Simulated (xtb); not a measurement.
## C3H3FO: property calculation

The run: property calculation of C3H3FO. Method and program: GFN2-xTB (xtb 6.7.1 later snapshot).

The geometry comes from this level: GFN2-xTB.

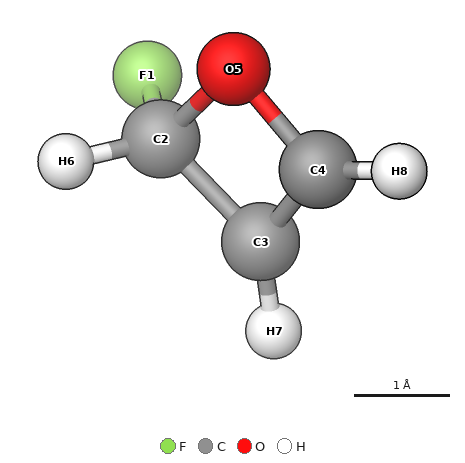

The input geometry (ball-and-stick view, seen at a tilt; atoms are numbered from 1 in the order of the input). Bond lengths as drawn: C–C 1.33 to 1.51 Å, C–F 1.35 Å, C–H 1.07 to 1.10 Å and C–O 1.38 to 1.43 Å.

## Input file (mol.xyz)
```
8

F     -1.10477000     1.22569000     1.10260000
C     -0.25018000     0.82730000     0.13954000
C      0.63321000    -0.36072000     0.43080000
C     -0.01710000    -0.98200000    -0.55326000
O     -0.89408000     0.03942000    -0.86951000
H      0.22131000     1.71952000    -0.28675000
H      1.42229000    -0.55562000     1.12021000
H     -0.01068000    -1.91359000    -1.08364000
```

## File .CHRG
```
0
```

## File .UHF
```
0
```

## File input.inp
```
$cube
   step=0.5
$write
   density=true
$end
```

Run on 1 thread of Arm Neoverse V2, 24 GiB of memory available, shared host.

Run as:
```bash
xtb mol.xyz -I input.inp --sp --gfn 2 > xtb.out 2> xtb.err
```

## Output
```
* xtb version 6.7.1
   ID    Z sym.   atoms
    1    9 F      1
    2    6 C      2-4
    3    8 O      5
    4    1 H      6-8

           -------------------------------------------------
          |                Calculation Setup                |
           -------------------------------------------------

          program call               : xtb mol.xyz -I input.inp --sp --gfn 2
          coordinate file            : mol.xyz
          omp threads                :                     1

           -------------------------------------------------
          |                 G F N 2 - x T B                 |
           -------------------------------------------------

      * Hamiltonian:
        H0-scaling (s, p, d)           1.850000    2.230000    2.230000
        zeta-weighting                 0.500000
      * Dispersion:
        s8                             2.700000
        a1                             0.520000
        a2                             5.000000
        s9                             5.000000
      * Repulsion:
        kExp                           1.500000    1.000000
        rExp                           1.000000
      * Coulomb:
        alpha                          2.000000
        third order                    shell-resolved
        anisotropic                    true
        a3                             3.000000
        a5                             4.000000
        cn-shift                       1.200000
        cn-exp                         4.000000
        max-rad                        5.000000

          ...................................................
          :                      SETUP                      :
          :.................................................:
          :  # basis functions                  23          :
          :  # atomic orbitals                  23          :
          :  # shells                           13          :
          :  # electrons                        28          :
          :  max. iterations                   250          :
          :  Hamiltonian                  GFN2-xTB          :
          :  restarted?                      false          :
          :  GBSA solvation                  false          :
          :  PC potential                    false          :
          :  electronic temp.          300.0000000     K    :
          :  accuracy                    1.0000000          :
          :  -> integral cutoff          0.2500000E+02      :
          :  -> integral neglect         0.1000000E-07      :
          :  -> SCF convergence          0.1000000E-05 Eh   :
          :  -> wf. convergence          0.1000000E-03 e    :
          :  Broyden damping             0.4000000          :
          :  net charge                          0          :
          :  unpaired electrons                  0          :
          ...................................................

 iter      E             dE          RMSdq      gap      omega  full diag
   1    -16.7933375 -0.167933E+02  0.497E+00    4.95       0.0  T
   2    -16.8158414 -0.225039E-01  0.282E+00    4.65       1.0  T
   3    -16.8096543  0.618712E-02  0.175E+00    4.84       1.0  T
   4    -16.8211083 -0.114541E-01  0.632E-01    4.69       1.0  T
   5    -16.8228322 -0.172393E-02  0.105E-01    4.73       1.0  T
   6    -16.8228452 -0.129649E-04  0.529E-02    4.73       1.0  T
   7    -16.8228465 -0.128281E-05  0.109E-02    4.73       3.3  T
   8    -16.8228466 -0.956784E-07  0.279E-03    4.73      12.7  T
   9    -16.8228466 -0.250122E-07  0.119E-03    4.73      29.8  T
  10    -16.8228466 -0.143541E-08  0.308E-04    4.73     114.7  T
  11    -16.8228466 -0.762519E-10  0.666E-05    4.73     530.6  T

   *** convergence criteria satisfied after 11 iterations ***

         #    Occupation            Energy/Eh            Energy/eV
      -------------------------------------------------------------
         1        2.0000           -0.8393738             -22.8405
       ...           ...                  ...                  ...
         8        2.0000           -0.5776342             -15.7182
         9        2.0000           -0.5283715             -14.3777
        10        2.0000           -0.5185138             -14.1095
        11        2.0000           -0.5106585             -13.8957
        12        2.0000           -0.4825272             -13.1302
        13        2.0000           -0.4632353             -12.6053
        14        2.0000           -0.4204018             -11.4397 (HOMO)
        15                         -0.2465680              -6.7095 (LUMO)
        16                         -0.0220530              -0.6001
        17                          0.0235431               0.6406
        18                          0.0580914               1.5807
        19                          0.1182842               3.2187
       ...                                ...                  ...
        23                          0.7345587              19.9884
      -------------------------------------------------------------
                  HL-Gap            0.1738338 Eh            4.7303 eV
             Fermi-level           -0.3334849 Eh           -9.0746 eV

 SCC (total)                   0 d,  0 h,  0 min,  0.003 sec
 SCC setup                      ...        0 min,  0.000 sec (  2.016%)
 Dispersion                     ...        0 min,  0.000 sec (  1.207%)
 classical contributions        ...        0 min,  0.000 sec (  0.222%)
 integral evaluation            ...        0 min,  0.000 sec ( 12.324%)
 iterations                     ...        0 min,  0.002 sec ( 57.665%)
 molecular gradient             ...        0 min,  0.001 sec ( 22.993%)
 printout                       ...        0 min,  0.000 sec (  3.207%)

         :::::::::::::::::::::::::::::::::::::::::::::::::::::
         ::                     SUMMARY                     ::
         :::::::::::::::::::::::::::::::::::::::::::::::::::::
         :: total energy             -16.678052502778 Eh    ::
         :: gradient norm              0.000731014725 Eh/a0 ::
         :: HOMO-LUMO gap              4.730258695100 eV    ::
         ::.................................................::
         :: SCC energy               -16.822846003639 Eh    ::
         :: -> isotropic ES            0.030395532952 Eh    ::
         :: -> anisotropic ES         -0.000138653186 Eh    ::
         :: -> anisotropic XC         -0.003530904859 Eh    ::
         :: -> dispersion             -0.003422614053 Eh    ::
         :: repulsion energy           0.144793500862 Eh    ::
         :: add. restraining           0.000000000000 Eh    ::
         :: total charge               0.000000000000 e     ::
         :::::::::::::::::::::::::::::::::::::::::::::::::::::

           -------------------------------------------------
          |                Property Printout                |
           -------------------------------------------------

    * Orbital Energies and Occupations

         #    Occupation            Energy/Eh            Energy/eV
      -------------------------------------------------------------
         1        2.0000           -0.8393738             -22.8405
         2        2.0000           -0.7497174             -20.4009
         3        2.0000           -0.6761567             -18.3992
         4        2.0000           -0.6583804             -17.9154
         5        2.0000           -0.6040332             -16.4366
         6        2.0000           -0.5942858             -16.1713
         7        2.0000           -0.5833507             -15.8738
         8        2.0000           -0.5776342             -15.7182
         9        2.0000           -0.5283715             -14.3777
        10        2.0000           -0.5185138             -14.1095
        11        2.0000           -0.5106585             -13.8957
        12        2.0000           -0.4825272             -13.1302
        13        2.0000           -0.4632353             -12.6053
        14        2.0000           -0.4204018             -11.4397 (HOMO)
        15                         -0.2465680              -6.7095 (LUMO)
        16                         -0.0220530              -0.6001
        17                          0.0235431               0.6406
        18                          0.0580914               1.5807
        19                          0.1182842               3.2187
        20                          0.1581763               4.3042
        21                          0.1721414               4.6842
        22                          0.2368530               6.4451
        23                          0.7345587              19.9884
      -------------------------------------------------------------
                  HL-Gap            0.1738338 Eh            4.7303 eV
             Fermi-level           -0.3334849 Eh           -9.0746 eV

     #   Z          covCN         q      C6AA      α(0)
     1   9          0.784    -0.213    11.376     3.984
     2   6          4.122     0.284    16.249     5.725
     3   6          2.985    -0.097    30.440     9.050
     4   6          3.349     0.112    23.019     7.563
     5   8          1.801    -0.280    18.629     5.828
     6   1          0.924     0.058     2.219     2.330
     7   1          0.927     0.067     2.114     2.274
     8   1          0.926     0.070     2.090     2.261

 Mol. C6AA /au·bohr⁶  :        691.312006
 Mol. C8AA /au·bohr⁸  :      15671.524577
 Mol. α(0) /au        :         39.014380

Wiberg/Mayer (AO) data.
largest (>0.10) Wiberg bond orders for each atom

 ---------------------------------------------------------------------------
     #   Z sym  total        # sym  WBO       # sym  WBO       # sym  WBO
 ---------------------------------------------------------------------------
     1   9      1.061 --     2      0.959
     2   6      3.878 --     3      0.984     1      0.959     5      0.948
                             6      0.946
     3   6      3.955 --     4      1.834     2      0.984     7      0.971
                             5      0.127
     4   6      3.918 --     3      1.834     5      1.045     8      0.963
     5   8      2.178 --     4      1.045     2      0.948     3      0.127
     6   1      0.997 --     2      0.946
     7   1      0.995 --     3      0.971
     8   1      0.995 --     4      0.963
 ---------------------------------------------------------------------------

Topologies differ in total number of bonds
Writing topology from bond orders to xtbtopo.mol

molecular dipole:
                 x           y           z       tot (Debye)
 q only:        0.869      -0.346      -0.137
   full:        0.961      -0.321      -0.226       2.639
molecular quadrupole (traceless):
                xx          xy          yy          xz          yz          zz
 q only:       -1.555       1.257       2.638       0.597      -0.518      -1.083
  q+dip:       -2.238       2.368       3.586       1.676      -0.820      -1.349
   full:       -2.064       2.116       3.432       1.096      -0.906      -1.369

 cube_pthr     :   0.050
 cube_step     :   0.500
 cube_boundoffset     :   3.000
 non-zero P (%):  66.304   nmat:     183
 Grid Boundaries (x y z) :
   5.6877385697864060        6.2494218658073395        5.1168901020610633
  -5.0877127306969241       -6.6161610148124286       -5.0477828176836939
 Total # of points       12012
 writing density.cub
 N    (numint) : 22.689
cpu  time for cube

           -------------------------------------------------
          | TOTAL ENERGY              -16.678052502778 Eh   |
          | GRADIENT NORM               0.000731014725 Eh/α |
          | HOMO-LUMO GAP               4.730258695100 eV   |
           -------------------------------------------------

------------------------------------------------------------------------
------------------------------------------------------------------------
 total:
 *  cpu-time:     0 d,  0 h,  0 min,  0.109 sec
 * ratio c/w:     0.996 speedup
 SCF:
 *  cpu-time:     0 d,  0 h,  0 min,  0.003 sec
 * ratio c/w:     1.000 speedup
```

## Standard error
```
normal termination of xtb
```

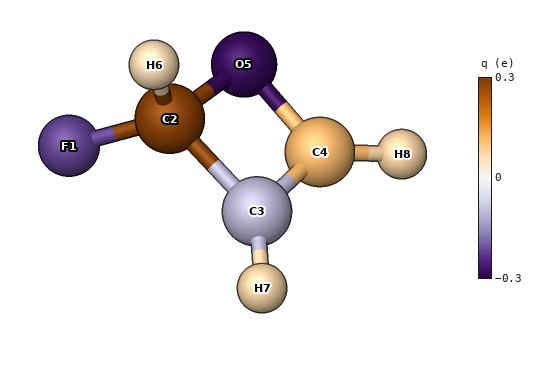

Mulliken charges, as the colour of each atom (ball-and-stick view, seen at a tilt; atoms are numbered from 1 in the order of the input). By element: F −0.21, C −0.10 to +0.28, O −0.28 and H +0.06 to +0.07 e.

## Key numbers

- outcome: converged
- electrons treated: 28
- total energy: −16.678053 hartree
- dispersion energy: −0.003423 hartree
- basis functions: 23
- HOMO: −11.44 eV
- LUMO: −6.71 eV
- dipole moment: 2.64 D
- peak memory: 0.078 GiB
